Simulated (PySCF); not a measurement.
# C₃H₇NO₂: NMR shifts at several levels of theory, part 2 of 2

PySCF 2.14.0. Atoms count from 0. The steps go on from the part before.

### Step 7. NMR shieldings: PBE0/pcSseg-0

The job: settings as JSON, then the geometry in Å.

```
{"job": {"kind": "nmr", "xc": "PBE0", "basis": "pcSseg-0", "pop": true}, "charge": 0, "multiplicity": 1}
C     -1.392705     0.283732     0.560593
C     -0.421603    -0.790801     0.099060
C      0.691813    -0.267158    -0.779513
N      1.597939     0.688079    -0.056261
O      1.792097     0.491221     1.120868
O      2.098052     1.567601    -0.715434
H     -2.211458    -0.154137     1.149626
H     -1.841774     0.816774    -0.292548
H     -0.887968     1.024804     1.198781
H     -0.951667    -1.564176    -0.481052
H      0.028775    -1.297856     0.965591
H      0.336044     0.283268    -1.659903
H      1.359642    -1.073278    -1.120137
```

Method: GIAO PBE0/pcSseg-0 NMR shielding, non-relativistic, gas phase.

What it wrote:

```text
coarse grid: 10832 points
cycle   1  E = -322.2766661169  dE =  1.108e+00  |g| = 1.129e+00  |ddm| = 3.607e+00
cycle   2  E = -321.7985351747  dE =  4.781e-01  |g| = 2.036e+00  |ddm| = 3.021e+00
cycle   3  E = -322.5342820402  dE = -7.357e-01  |g| = 9.439e-02  |ddm| = 1.869e+00
cycle   4  E = -322.5354031654  dE = -1.121e-03  |g| = 5.660e-02  |ddm| = 1.268e-01
cycle   5  E = -322.5360610170  dE = -6.579e-04  |g| = 2.297e-02  |ddm| = 6.856e-02
cycle   6  E = -322.5361546950  dE = -9.368e-05  |g| = 6.427e-03  |ddm| = 2.416e-02
cycle   7  E = -322.5361626107  dE = -7.916e-06  |g| = 1.283e-03  |ddm| = 6.009e-03
final grid: 104640 points
cycle   8  E = -322.4828737204  dE = -1.683e-05  |g| = 7.844e-03  |ddm| = 2.464e-02
cycle   9  E = -322.4828567756  dE =  1.694e-05  |g| = 1.239e-02  |ddm| = 1.874e-02
cycle  10  E = -322.4828853039  dE = -2.853e-05  |g| = 1.913e-03  |ddm| = 1.163e-02
cycle  11  E = -322.4828859642  dE = -6.602e-07  |g| = 6.682e-04  |ddm| = 2.111e-03
cycle  12  E = -322.4828860491  dE = -8.493e-08  |g| = 9.278e-05  |ddm| = 6.500e-04
cycle  13  E = -322.4828860509  dE = -1.818e-09  |g| = 1.954e-05  |ddm| = 1.172e-04
cycle  14  E = -322.4828860510  dE = -1.002e-10  |g| = 5.275e-06  |ddm| = 3.010e-05
converged SCF energy = -322.4828860510

GIAO shielding tensors (ppm)
atom      isotropic    diamagn.    paramagn.     s11        s22        s33       span
  0 C      179.758     245.188     -65.430    165.594    178.657    195.023     29.429
  1 C      172.412     243.615     -71.203    163.172    171.757    182.308     19.136
  2 C      108.803     242.016    -133.213     65.111     94.361    166.938    101.826
  3 N     -166.981     328.111    -495.092   -328.468   -243.953     71.479    399.947
  4 O     -409.516     387.060    -796.575   -894.027   -555.929    221.409   1115.436
  5 O     -450.322     384.044    -834.366   -949.394   -564.703    163.131   1112.525
  6 H       31.541      28.499       3.042     26.918     28.793     38.913     11.995
  7 H       31.862      28.328       3.535     27.759     29.808     38.020     10.261
  8 H       31.629      27.728       3.900     27.066     30.912     36.907      9.841
  9 H       31.408      29.658       1.751     26.377     29.790     38.059     11.682
 10 H       30.195      28.277       1.918     26.466     28.093     36.025      9.560
 11 H       28.418      28.032       0.385     25.268     28.742     31.243      5.975
 12 H       28.028      28.486      -0.458     24.393     27.649     32.040      7.647
```

Wall time 4.9 s (1 thread of AMD EPYC 7B13, shared host); peak memory 0.46 GiB.

In short: δ C2 84.7, C1 21.1, C0 13.8, N3 433.0, H11 4.61, H9 2.03 ppm (means over like atoms).

### Step 8. Nuclear shieldings: PBE0/pcSseg-2

Settings changed since step 7:

```diff
@@ -1,2 +1,2 @@
-{"job": {"kind": "nmr", "xc": "PBE0", "basis": "pcSseg-0", "pop": true}, "charge": 0, "multiplicity": 1}
+{"job": {"kind": "nmr", "xc": "PBE0", "basis": "pcSseg-2", "pop": true}, "charge": 0, "multiplicity": 1}
 C     -1.392705     0.283732     0.560593
```

Method: GIAO PBE0/pcSseg-2 NMR shielding, non-relativistic, gas phase.

What it wrote:

```text
coarse grid: 10832 points
cycle   1  E = -323.1759960634  dE =  1.031e+00  |g| = 1.154e+00  |ddm| = 2.382e+00
cycle   2  E = -322.6855250083  dE =  4.905e-01  |g| = 2.120e+00  |ddm| = 1.759e+00
cycle   3  E = -323.4107817529  dE = -7.253e-01  |g| = 1.113e-01  |ddm| = 1.198e+00
cycle   4  E = -323.4121841381  dE = -1.402e-03  |g| = 8.179e-02  |ddm| = 1.229e-01
cycle   5  E = -323.4134380648  dE = -1.254e-03  |g| = 3.526e-02  |ddm| = 6.308e-02
cycle   6  E = -323.4136532659  dE = -2.152e-04  |g| = 9.162e-03  |ddm| = 2.225e-02
cycle   7  E = -323.4136691077  dE = -1.584e-05  |g| = 1.613e-03  |ddm| = 5.900e-03
cycle   8  E = -323.4136696047  dE = -4.970e-07  |g| = 4.423e-04  |ddm| = 1.562e-03
final grid: 104640 points
cycle   9  E = -323.4125253532  dE = -7.563e-05  |g| = 1.153e-02  |ddm| = 5.580e-02
cycle  10  E = -323.4124825964  dE =  4.276e-05  |g| = 1.948e-02  |ddm| = 1.835e-02
cycle  11  E = -323.4125498302  dE = -6.723e-05  |g| = 1.758e-03  |ddm| = 1.113e-02
cycle  12  E = -323.4125504231  dE = -5.929e-07  |g| = 4.536e-04  |ddm| = 1.146e-03
cycle  13  E = -323.4125504318  dE = -8.748e-09  |g| = 4.149e-04  |ddm| = 4.827e-04
cycle  14  E = -323.4125504636  dE = -3.173e-08  |g| = 5.631e-05  |ddm| = 2.452e-04
cycle  15  E = -323.4125504642  dE = -6.164e-10  |g| = 1.114e-05  |ddm| = 4.271e-05
converged SCF energy = -323.4125504642

GIAO shielding tensors (ppm)
atom      isotropic    diamagn.    paramagn.     s11        s22        s33       span
  0 C      171.730     242.514     -70.784    157.602    170.686    186.902     29.299
  1 C      161.074     242.353     -81.279    154.549    159.931    168.742     14.193
  2 C      104.832     247.006    -142.174     64.342     95.877    154.278     89.936
  3 N     -157.073     307.580    -464.653   -291.058   -231.422     51.261    342.319
  4 O     -315.375     396.694    -712.068   -699.466   -435.498    188.840    888.306
  5 O     -342.749     393.488    -736.237   -723.358   -434.437    129.548    852.906
  6 H       30.178      28.597       1.580     25.853     27.537     37.142     11.289
  7 H       30.628      30.140       0.488     26.611     28.347     36.927     10.316
  8 H       30.215      30.491      -0.276     25.895     29.429     35.321      9.426
  9 H       29.835      29.866      -0.031     25.289     28.275     35.940     10.651
 10 H       28.779      30.574      -1.795     25.108     26.695     34.533      9.424
 11 H       27.181      31.282      -4.101     24.066     27.102     30.376      6.310
 12 H       27.120      29.098      -1.978     24.314     26.238     30.806      6.492
```

Wall time 37 s (1 thread of AMD EPYC 7B13, shared host); peak memory 1.3 GiB.

Key values: δ C2 79.3, C1 23.1, C0 12.4, N3 418.8, H11 4.09, H9 1.94 ppm (means over like atoms).

### Step 9. Run by run: NMR shifts

Shifts (ppm) of some atoms, chosen among heavy atoms and hydrogens apart, means over like atoms, with basis size and wall time:

| run | C2 | C1 | C0 | H11 | H6 | N3 | O4 | functions | time |
| --- | --- | --- | --- | --- | --- | --- | --- | --- | --- |
| PBE0/cc-pVDZ | 74.5 | 22.3 | 12.8 | 3.86 | 0.86 | 392.6 | 625.5 | 119 | 9 s |
| PBE0/cc-pVTZ | 76.1 | 22.0 | 11.9 | 4.08 | 0.91 | 407.2 | 643.8 | 278 | 29 s |
| PBE0/aug-cc-pVDZ | 73.3 | 22.6 | 11.5 | 4.25 | 0.96 | 385.3 | 607.4 | 201 | 18 s |
| PBE0/IGLO-III | 79.0 | 22.8 | 12.0 | 4.18 | 0.91 | 414.8 | 656.0 | 280 | 27 s |
| PBE0/pcSseg-0 | 84.7 | 21.1 | 13.8 | 4.61 | 1.15 | 433.0 | 767.8 | 68 | 4.9 s |
| PBE0/pcSseg-2 | 79.3 | 23.1 | 12.4 | 4.09 | 0.90 | 418.8 | 657.2 | 314 | 37 s |
| measured | 77.4 | 21.2 | 10.8 | 4.28 | 1.03 | – | – | – | – |

Measured: solution, not stated per compound (mostly CDCl3 or CCl4); Pretsch, Buehlmann, Badertscher, Structure Determination of Organic Compounds, 4th ed. (2009).

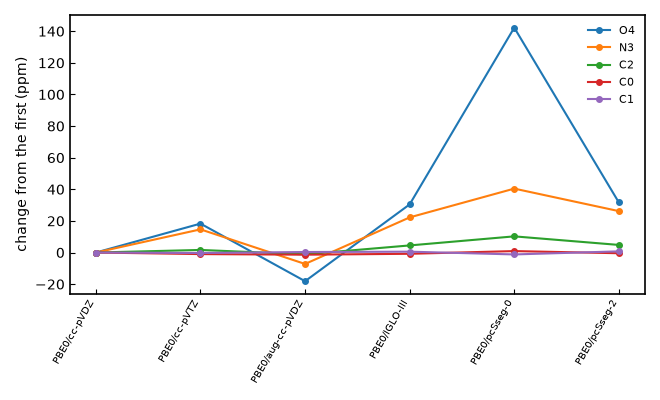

How five of the tabulated atoms move from run to run.

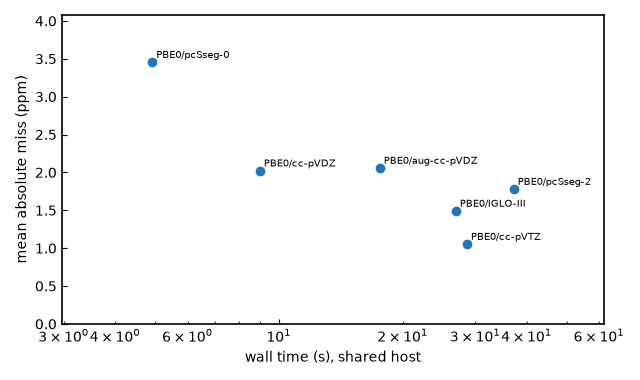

Cost against miss for the 3 measured 13C shifts.

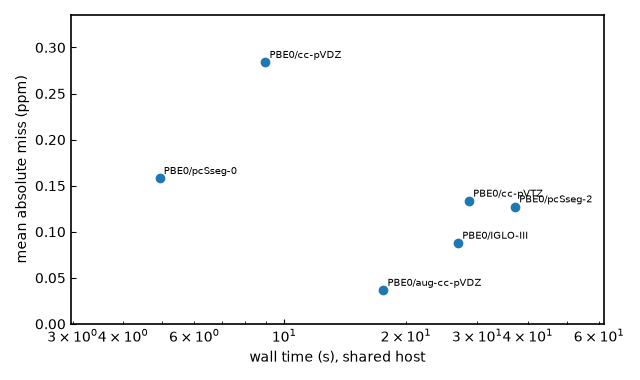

Cost against miss for the 3 measured 1H shifts.

### Step 10. Results

The summary covers parts 1 to 2.

| quantity | value |
| --- | --- |
| point group | C1 |
| rotational constants (main isotopes) | 6.65, 2.43, 2.28 GHz |
| 13C shifts against TMS (PBE0/cc-pVDZ) | 74.5, 22.3, 12.8 ppm |
| 1H shifts against TMS (PBE0/cc-pVDZ, means over atoms taken as alike) | 3.86, 1.75, 0.86 ppm |
| 15N shifts against NH3 (PBE0/cc-pVDZ) | 392.6 ppm |
| 17O shifts against H2O (PBE0/cc-pVDZ, means over atoms taken as alike) | 625.5 ppm |
| measured, and computed on the same scale | C2 δ 77.4, 74.5; C1 δ 21.2, 22.3; C0 δ 10.8, 12.8; H11 δ 4.28, 3.86; H9 δ 2.01, 1.75; H6 δ 1.03, 0.86 ppm |
| range of the shift of O4 | 607.4 to 767.8 ppm |

**Reading.** Single values in the summary come from the first run of each kind that ended normally (PBE0/cc-pVDZ), which need not be the best level. Over 16 steps the energy fell by 0.122 eV; of the close pairs, C0–C1 changed most, 1.491 to 1.520 Å. No frequency check was run at this level, so the end point may be a saddle. At PBE0/cc-pVDZ: The widest tensor belongs to O4, O5: span 838 ppm, with a paramagnetic part of -680 ppm. Against the measured 13C shifts the unscaled results are off by 2.0 ppm on average (signed mean +0.1, 3 signals). 3 measured 1H shifts can be compared: mean absolute error 0.28 ppm, mean signed error -0.28 ppm. Vibration, temperature and solvent are missing from the calculation, and it holds one conformer, so part of the miss against the measured shifts is not the functional's. For the 3 measured 13C shifts, PBE0/cc-pVTZ misses least (1.1 ppm, 29 s) and PBE0/pcSseg-0 most (3.5 ppm, 4.9 s). For the 3 measured 1H shifts, PBE0/aug-cc-pVDZ misses least (0.04 ppm, 18 s) and PBE0/cc-pVDZ most (0.28 ppm, 9 s); the quickest, PBE0/pcSseg-0, misses by 0.16 ppm in 4.9 s. One molecule ranks no method: errors cancel, and vibration and temperature are missing from all runs.
